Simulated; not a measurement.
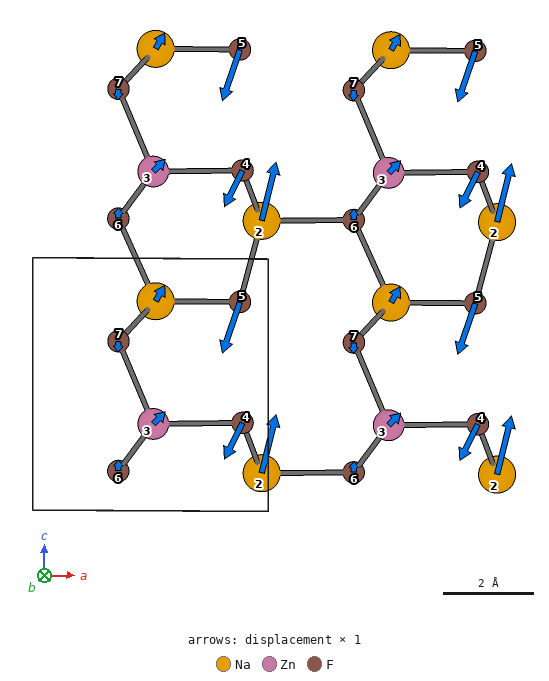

This is a relaxation of a crystal of Na$_{2}$ZnF$_{4}$ (built on the Al2ZnSe4-6 type type). The starting structure is drawn; blue arrows show the displacements (the part carried along by the change of the cell is left out), at their true length.

The picture is a ball-and-stick view of the cell of the calculation, repeated 2 × 1 × 2 with one cell outlined, seen along the b axis.

These are results of DFT, PBEsol, plane waves, PAW, not measurements. Settings: plane-wave cutoff 420 eV; k-point mesh 4 × 6 × 4; occupations fermi dirac; smearing width 0.03 eV; no spin polarisation; cell and atoms relaxed; force threshold 0.01 eV/Å; at most 120 steps.

What happened in the run?

After 29 accepted moves (33 points after the start) the energy has fallen by 535 meV per atom. The largest force component goes from 2.7 to 0.0005 eV/Å. Pressure: 8.79 GPa at the start and 0.01 GPa at the end. At 4 points the geometry stayed and the basis and grid were re-selected for the new cell (energy shift of 15.7 meV per atom at most each time). The atom that moves furthest relative to the cell is a Na atom (1.37 Å along [1 0 3]). Largest moves by element: Na 1.37 Å, F 1.23 Å, Zn 0.40 Å. The volume changes by +3.7 %, with a 5.273 → 5.669 Å (+7.5 %), b 3.131 → 3.171 Å (+1.3 %), c 5.654 → 5.670 Å (+0.3 %), β 90.3° → 108.2°. Some distances before and after: F–Na 1.880 → 4.319 Å, F–Zn 3.701 → 2.069 Å, F–Na 3.910 → 2.316 Å, F–Na 3.868 → 2.320 Å. New near contacts form, among them: F–Na (3.85 → 2.32 Å), F–Na (3.87 → 2.32 Å), F–Na (3.91 → 2.32 Å), F–Zn (3.70 → 2.07 Å). Near contacts open, among them: F–Na (1.88 → 4.32 Å). Among the angles between lasting bonds that change: F–Zn–F 112.1° → 180.0°, F–Na–F 114.7° → 180.0°, Na–F–Na 113.8° → 163.5°. The space group (tolerance 0.01 Å) goes from Pm (No. 6) to Cmmm (No. 65). The run took 2.3 min on 4 threads of Arm Neoverse V2 (shared host), peak memory 0.45 GiB.
